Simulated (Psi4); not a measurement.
Single-point calculation of ZrCl₄ (charge +1)

The run: single-point calculation of ZrCl₄, charge +1, multiplicity 2. Method and program: PBE/def2-SVPD, UKS (Psi4 1.11).

The run did not end well. The geometry was optimised with PBE/def2-SVPD.

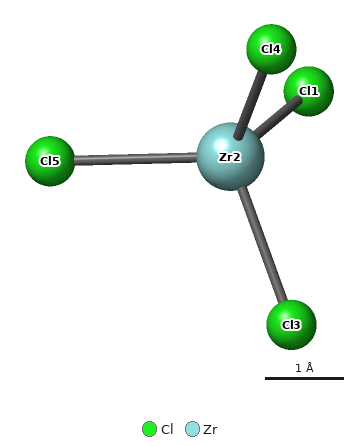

**Figure 1.** The input geometry (ball-and-stick view, seen at a tilt; atoms are numbered from 1 in the order of the input). Sticks mark near contacts.

Input (job.py)
```python
import psi4

psi4.set_memory(1600000000)
psi4.set_num_threads(1)
psi4.set_output_file('cl4zr.out', False)

m = psi4.geometry("""
1 2
Cl    -0.21064399    -0.44106019     4.39308601
Zr    -0.00066140    -0.00044031    -0.00132848
Cl     2.94803323    -2.85995309    -1.63671258
Cl    -3.97667541    -0.82050963    -1.75160037
Cl     1.24100771     4.12267565    -1.00141879
units bohr
symmetry c1
""")

psi4.set_options({
    'basis': 'def2-SVPD',
    'reference': 'uks',
    'd_convergence': 1e-06,
    'maxiter': 150,
    'damping_percentage': 30,
    'guess': 'sap',
})

result, w = psi4.energy("PBE", molecule=m, return_wfn=True)
print(f'total energy {result:.8f} hartree = {result * 27.211386:.5f} eV')
```

Run on 1 thread of Intel Xeon @ 2.90GHz (Ice Lake), 64 GiB of memory available, shared host.

Run as:
```bash
python job.py
```

Log
```
Psi4 1.11 release

   => Loading Basis Set <=

    Name: DEF2-SVPD
    Role: ORBITAL
    Keyword: BASIS

    !!!  WARNING: ECP capability is in beta. Please check occupations closely.  !!!

         ---------------------------------------------------------
                                   SCF
                              UKS Reference
                        1 Threads,   1525 MiB Core
         ---------------------------------------------------------

  ==> Geometry <==

    Molecular point group: c1
    Full point group: C1

    Geometry (in Bohr), charge = 1, multiplicity = 2:

       Center              X                  Y                   Z               Mass
    ------------   -----------------  -----------------  -----------------  -----------------
         CL          -0.210647198770    -0.441063341090     4.393095330299    34.968852682000
         ZR          -0.000664608770    -0.000443461090    -0.001319159701    89.904697700000
         CL           2.948030021230    -2.859956241090    -1.636703259701    34.968852682000
         CL          -3.976678618770    -0.820512781090    -1.751591049701    34.968852682000
         CL           1.241004501230     4.122672498910    -1.001409469701    34.968852682000

  Running in c1 symmetry.

  Rotational constants: A =      0.03306  B =      0.03305  C =      0.03297 [cm^-1]
  Rotational constants: A =    991.19561  B =    990.83968  C =    988.54090 [MHz]
  Nuclear repulsion =  424.755415067313152

  Charge       = 1
  Multiplicity = 2
  Electrons    = 79
  Nalpha       = 40
  Nbeta        = 39

  ==> Algorithm <==

  SCF Algorithm Type is DF.
  DIIS enabled.
  MOM disabled.
  Fractional occupation disabled.
  Guess Type is SAP.
  Energy threshold   = 1.00e-06
  Density threshold  = 1.00e-06
  Integral threshold = 1.00e-12

  ==> Primary Basis <==

  Basis Set: DEF2-SVPD
    Blend: DEF2-SVPD
    Number of shells: 56
    Number of basis functions: 142
    Number of Cartesian functions: 155
    Spherical Harmonics?: true
    Max angular momentum: 3

  Core potential: DEF2-SVPD
    Number of shells: 4
    Number of ECP primitives: 14
    Number of ECP core electrons: 28
    Max angular momentum: 3

  ==> DFT Potential <==

   => LibXC <=

    Version 7.1.2

   => Composite Functional: PBE <=

    PBE GGA Exchange-Correlation Functional

    Deriv               =              1
    GGA                 =           TRUE
    Meta                =          FALSE

    Exchange Hybrid     =          FALSE
    MP2 Hybrid          =          FALSE

   => Exchange Functionals <=

    1.0000     XC_GGA_X_PBE

   => Correlation Functionals <=

    1.0000     XC_GGA_C_PBE

   => LibXC Density Thresholds  <==

    XC_GGA_C_PBE:  1.00E-12
    XC_GGA_X_PBE:  1.00E-15

   => Molecular Quadrature <=

    Radial Scheme          =       TREUTLER
    Pruning Scheme         =           NONE
    Nuclear Scheme         =       TREUTLER

    Blocking Scheme        =         OCTREE
    BS radius alpha        =              1
    Pruning alpha          =              1
    Radial Points          =             75
    Spherical Points       =            302
    Total Points           =         108880
    Total Blocks           =            953
    Max Points             =            255
    Max Functions          =            130
    Weights Tolerance      =       1.00E-15

   => Loading Basis Set <=

    Name: (DEF2-SVPD AUX)
    Role: JKFIT
    Keyword: DF_BASIS_SCF

  ==> Integral Setup <==

  DFHelper Memory: AOs need 0.121 GiB; user supplied 0.789 GiB.
  SCF_SUBTYPE=INCORE selected. In-core MEM_DF algorithm will be used.
  Using in-core AOs.

  ==> MemDFJK: Density-Fitted J/K Matrices <==

    J tasked:                   Yes
    K tasked:                    No
    wK tasked:                   No
    Memory [MiB]:               807
    Algorithm:                 Core
    Schwarz Cutoff:           1E-12
    Mask sparsity (%):       3.9278
    Fitting Condition:        1E-10

   => Auxiliary Basis Set <=

  Basis Set: (DEF2-SVPD AUX)
    Blend: DEF2-UNIVERSAL-JKFIT
    Number of shells: 201
    Number of basis functions: 767
    Number of Cartesian functions: 1004
    Spherical Harmonics?: true
    Max angular momentum: 6

  Cached 100.0% of DFT collocation blocks in 0.329 [GiB].

  Minimum eigenvalue in the overlap matrix is 2.5066516697E-03.
  Reciprocal condition number of the overlap matrix is 3.7863227251E-04.
    Using symmetric orthogonalization.

  ==> Pre-Iterations <==

  ==> SAP guess <==

   => Molecular Quadrature <=

    Radial Scheme          =       TREUTLER
    Pruning Scheme         =           NONE
    Nuclear Scheme         =       TREUTLER

    Blocking Scheme        =         OCTREE
    BS radius alpha        =              1
    Pruning alpha          =              1
    Radial Points          =             75
    Spherical Points       =            302
    Total Points           =         108880
    Total Blocks           =            953
    Max Points             =            255
    Max Functions          =            130
    Weights Tolerance      =       1.00E-15

   -------------------------------------------------------
    Irrep   Nso     Nmo     Nalpha   Nbeta   Ndocc  Nsocc
   -------------------------------------------------------
     A        142     142      40      39      39       1
   -------------------------------------------------------
    Total     142     142      40      39      39       1
   -------------------------------------------------------

  ==> Iterations <==

                           Total Energy        Delta E     RMS |[F,P]|

   @DF-UKS iter   1: -1822.12934253368962   -1.82213e+03   9.86908e-02 ADIIS/DIIS
   @DF-UKS iter   2: -1873.56074699366059   -5.14314e+01   2.75516e-02 ADIIS/DIIS/DAMP=30%
   @DF-UKS iter   3: -1849.67913411425479    2.38816e+01   3.70917e-02 ADIIS/DIIS/DAMP=30%
   @DF-UKS iter   4: -1869.61833151898168   -1.99392e+01   1.53436e-02 ADIIS/DIIS/DAMP=30%
   @DF-UKS iter   5: -1871.57744198927799   -1.95911e+00   2.64766e-02 ADIIS/DIIS/DAMP=30%
   @DF-UKS iter   6: -1884.92976632792875   -1.33523e+01   9.66276e-03 ADIIS/DIIS/DAMP=30%
   @DF-UKS iter   7: -1883.13079143362415    1.79897e+00   1.35365e-02 ADIIS/DIIS/DAMP=30%
   @DF-UKS iter   8: -1885.62268572083167   -2.49189e+00   6.11602e-03 ADIIS/DIIS/DAMP=30%
   @DF-UKS iter   9: -1884.89560062716805    7.27085e-01   1.03957e-02 ADIIS/DIIS/DAMP=30%
   @DF-UKS iter  10: -1885.88475904596589   -9.89158e-01   5.56801e-03 ADIIS/DIIS/DAMP=30%
[... 130 lines of further cycles ...]
   @DF-UKS iter 141: -1886.47842367848580   -2.29338e-02   6.81999e-04 ADIIS/DIIS/DAMP=30%
   @DF-UKS iter 142: -1886.45583596442589    2.25877e-02   1.25132e-03 ADIIS/DIIS/DAMP=30%
   @DF-UKS iter 143: -1886.46385677319063   -8.02081e-03   9.75117e-04 ADIIS/DIIS/DAMP=30%
   @DF-UKS iter 144: -1886.45962905252509    4.22772e-03   9.41386e-04 ADIIS/DIIS/DAMP=30%
   @DF-UKS iter 145: -1886.45504036258239    4.58869e-03   1.09574e-03 ADIIS/DIIS/DAMP=30%
   @DF-UKS iter 146: -1886.45434341418991    6.96948e-04   1.11270e-03 ADIIS/DIIS/DAMP=30%
   @DF-UKS iter 147: -1886.46159687363820   -7.25346e-03   1.00447e-03 ADIIS/DIIS/DAMP=30%
   @DF-UKS iter 148: -1886.46144573513197    1.51139e-04   9.80826e-04 ADIIS/DIIS/DAMP=30%
   @DF-UKS iter 149: -1886.46271902924582   -1.27329e-03   9.79424e-04 ADIIS/DIIS/DAMP=30%
   @DF-UKS iter 150: -1886.46208063342510    6.38396e-04   9.29833e-04 ADIIS/DIIS/DAMP=30%

PsiException: Could not converge SCF iterations in 150 iterations.

  Failed to converge.
```

Standard output
```
psi4.driver.p4util.exceptions.SCFConvergenceError: Could not converge SCF iterations in 150 iterations.
```

Outcome

```csv
quantity,value
outcome,not converged
wall time,95 s
peak memory,0.69 GiB
```

The run did not converge: “psi4.driver.p4util.exceptions.SCFConvergenceError: Could not converge SCF iterations in 150 iterations.” Its last values are not results.
